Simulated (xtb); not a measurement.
# B2HCl2F (SMILES FBB(Cl)Cl): levels of theory compared

Wanted: a comparison of 3 runs (GFN2-xTB, GFN0-xTB, GFN1-xTB) of B2HCl2F. 

The calculation is run with xtb 6.7.1.

1 further run of the same task is left out (it didn't finish).

## (1) The molecule

B2HCl2F: 6 atoms, total charge 0, spin state singlet. SMILES: `FBB(Cl)Cl`. The shape is that of a GFN2-xTB optimisation.

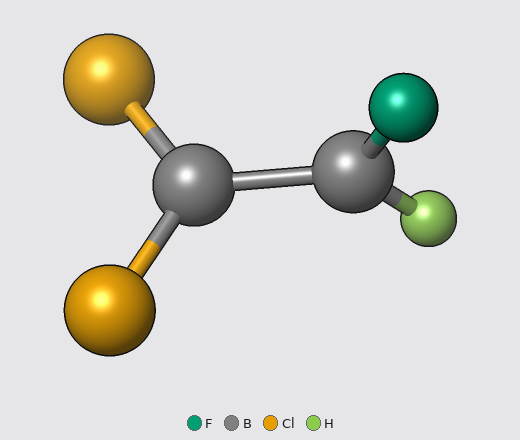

The structure, seen from a chosen angle (fluorine teal, boron grey, chlorine amber, hydrogen green).

## (2) Energy and gradient at GFN2-xTB (run 1)

Contents of coord:

```
$coord
     -0.007010883922      3.496087816864      1.259502462063  f
     -0.856896311212      1.183081937583      0.955672295746  b
      0.705302481494     -1.000912339169     -0.790207876274  b
      2.876276545248     -3.036525320616      0.535170438494  cl
      0.072168640699     -1.425514902111     -3.957275477579  cl
     -2.789840472308      0.783763910189      1.997138157549  h
$end
```

Command:

```console
$ xtb coord --json --grad -c 0 > run.log
```

Standard output:

```text
* xtb version 6.7.1
[...]
          :  # basis functions                  33          :
[...]
          :  # electrons                        28          :
[...]
          :  Hamiltonian                  GFN2-xTB          :
[...]
          :  net charge                          0          :
          :  unpaired electrons                  0          :
[...]
   *** convergence criteria satisfied after 15 iterations ***
[...]
         ::                     SUMMARY                     ::
         :::::::::::::::::::::::::::::::::::::::::::::::::::::
         :: total energy             -16.894074910108 Eh    ::
         :: gradient norm              0.000322083292 Eh/a0 ::
         :: HOMO-LUMO gap              3.528616412649 eV    ::
         ::.................................................::
         :: SCC energy               -16.940397117829 Eh    ::
         :: -> isotropic ES            0.056397179632 Eh    ::
         :: -> anisotropic ES          0.001486898371 Eh    ::
         :: -> anisotropic XC         -0.005659958096 Eh    ::
         :: -> dispersion             -0.003517624105 Eh    ::
         :: repulsion energy           0.046322207721 Eh    ::
         :: add. restraining           0.000000000000 Eh    ::
         :: total charge              -0.000000000000 e     ::
         :::::::::::::::::::::::::::::::::::::::::::::::::::::
[...]
        14        2.0000           -0.4159417             -11.3183 (HOMO)
        15                         -0.2862674              -7.7897 (LUMO)
[...]
     #   Z          covCN         q      C6AA      α(0)
     1   9          0.722    -0.224    11.495     4.004
     2   5          2.610     0.313    17.260     7.040
     3   5          2.596     0.328    17.164     7.038
     4  17          0.945    -0.183   104.896    15.669
     5  17          0.945    -0.183   104.896    15.669
     6   1          0.935    -0.052     4.131     3.178
[...]
molecular dipole:
                 x           y           z       tot (Debye)
 q only:       -0.431       0.035       0.281
   full:       -0.297      -0.016       0.180       0.883
molecular quadrupole (traceless):
[...]
          | TOTAL ENERGY              -16.894074910108 Eh   |
          | GRADIENT NORM               0.000322083292 Eh/α |
          | HOMO-LUMO GAP               3.528616412649 eV   |
           -------------------------------------------------
[...]
```

Standard error:

```text
normal termination of xtb
```

Run time: 0.022 s. Hardware: 1 thread of Arm Neoverse V2, shared host.

## (3) Energy and gradient at GFN0-xTB (run 2)

Contents of input.inp:

```
$chrg 0
$spin 0
$end
```

Contents of struc.xyz:

```xyz
6
start
F     -0.003710     1.850050     0.666500
B     -0.453450     0.626060     0.505720
B      0.373230    -0.529660    -0.418160
Cl     1.522060    -1.606860     0.283200
Cl     0.038190    -0.754350    -2.094100
H     -1.476320     0.414750     1.056840
```

Command:

```console
$ xtb struc.xyz --gfn 0 --grad -I input.inp > struc.out
```

Standard output:

```text
* xtb version 6.7.1
[...]
          :  # basis functions                  34          :
[...]
          :  # electrons                        28          :
[...]
 Zeroth order Hamiltonian       ...        0 min,  0.000 sec ( 18.464%)
[...]
         ::                     SUMMARY                     ::
         :::::::::::::::::::::::::::::::::::::::::::::::::::::
         :: total energy             -15.704143145417 Eh    ::
         :: gradient norm              0.069900489621 Eh/a0 ::
         :: HOMO-LUMO gap              3.846310800772 eV    ::
         ::.................................................::
         :: H0 energy                -15.742521159367 Eh    ::
         :: repulsion energy           0.074636694717 Eh    ::
         :: electrostat energy        -0.025781029750 Eh    ::
         :: -> Gsolv                   0.000000000000 Eh    ::
         ::    -> Gsasa                0.000000000000 Eh    ::
         ::    -> Gshift               0.000000000000 Eh    ::
         :: dispersion energy         -0.001578528795 Eh    ::
         :: short-range corr.         -0.008899122222 Eh    ::
         :: add. restraining           0.000000000000 Eh    ::
         :: total charge              -0.000000000000 e     ::
         :::::::::::::::::::::::::::::::::::::::::::::::::::::
[...]
        14        2.0000           -0.3856567             -10.4943 (HOMO)
        15                         -0.2443074              -6.6479 (LUMO)
[...]
     #   Z          covCN         q      C6AA      α(0)
     1   9          0.722    -0.178    11.071     3.834
     2   5          2.610     0.076    34.998     9.738
     3   5          2.596     0.112    34.152     9.637
     4  17          0.945    -0.080    99.671    15.261
     5  17          0.945    -0.080    99.676    15.262
     6   1          0.935     0.150     1.392     1.845
[...]
          | TOTAL ENERGY              -15.704143145417 Eh   |
          | GRADIENT NORM               0.069900489621 Eh/α |
          | HOMO-LUMO GAP               3.846310800772 eV   |
           -------------------------------------------------
[...]
```

Standard error:

```text
normal termination of xtb
```

Run time: 0.017 s. Hardware: 1 thread of Arm Neoverse V2, shared host.

## (4) Energy and forces at GFN1-xTB (run 3)

coord is that of step 2.

Command:

```console
$ xtb coord --json --gfn 1 --grad > run.log 2> xtb.err
```

Standard output:

```text
* xtb version 6.7.1
[...]
          :  # basis functions                  34          :
[...]
          :  # electrons                        28          :
[...]
          :  Hamiltonian                  GFN1-xTB          :
[...]
          :  net charge                          0          :
          :  unpaired electrons                  0          :
[...]
   *** convergence criteria satisfied after 9 iterations ***
[...]
         ::                     SUMMARY                     ::
         :::::::::::::::::::::::::::::::::::::::::::::::::::::
         :: total energy             -17.085352322318 Eh    ::
         :: gradient norm              0.045167308520 Eh/a0 ::
         :: HOMO-LUMO gap              4.232251586244 eV    ::
         ::.................................................::
         :: SCC energy               -17.158580384712 Eh    ::
         :: -> electrostatic           0.022844608772 Eh    ::
         :: repulsion energy           0.075296500836 Eh    ::
         :: dispersion energy         -0.002068438442 Eh    ::
         :: halogen bond corr.         0.000000000000 Eh    ::
         :: add. restraining           0.000000000000 Eh    ::
         :: total charge              -0.000000000000 e     ::
         :::::::::::::::::::::::::::::::::::::::::::::::::::::
[...]
        14        2.0000           -0.4407223             -11.9927 (HOMO)
        15                         -0.2851899              -7.7604 (LUMO)
[...]
     #   Z sym  total        # sym  WBO       # sym  WBO       # sym  WBO
 ---------------------------------------------------------------------------
     1   9      1.184 --     2      1.117
     2   5      3.082 --     1      1.117     3      0.954     6      0.936
     3   5      3.287 --     4      1.142     5      1.142     2      0.954
     4  17      1.249 --     3      1.142
     5  17      1.249 --     3      1.142
     6   1      1.002 --     2      0.936
 ---------------------------------------------------------------------------
[...]
          | TOTAL ENERGY              -17.085352322318 Eh   |
          | GRADIENT NORM               0.045167308520 Eh/α |
          | HOMO-LUMO GAP               4.232251586244 eV   |
           -------------------------------------------------
[...]
```

Standard error:

```text
normal termination of xtb
```

Wall time 0.018 s (1 thread of Arm Neoverse V2, shared host).

## (5) Overview of the runs

```
run     level  energy (Eh)  dipole moment (D)  HOMO energy (eV)  LUMO energy (eV)  wall time
  1  GFN2-xTB   -16.894075               0.88            -11.32             -7.79    0.022 s
  2  GFN0-xTB   -15.704143               0.95            -10.49             -6.65    0.017 s
  3  GFN1-xTB   -17.085352               0.90            -11.99             -7.76    0.018 s
```

## (6) Summary of results

| quantity | value |
| --- | --- |
| run 3: total energy | -17.08535 Eh |
| run 3: dipole moment | 0.90 D |
| run 3: HOMO energy | -11.99 eV |
| run 3: LUMO energy | -7.76 eV |
| run 3: HOMO–LUMO gap | 4.23 eV |
| run 3: dispersion energy | -5.43 kJ/mol |
| run 3: largest force on an atom | 1.291 eV/Å |

The dipole moment (its size) runs from 0.88 D (GFN2-xTB) to 0.95 D (GFN0-xTB). The HOMO–LUMO gap runs from 3.53 eV (GFN2-xTB) to 4.23 eV (GFN1-xTB). Force-field and semi-empirical energies have zeros of their own, so their totals don't compare. All runs together took 0.057 s, the longest 0.022 s.
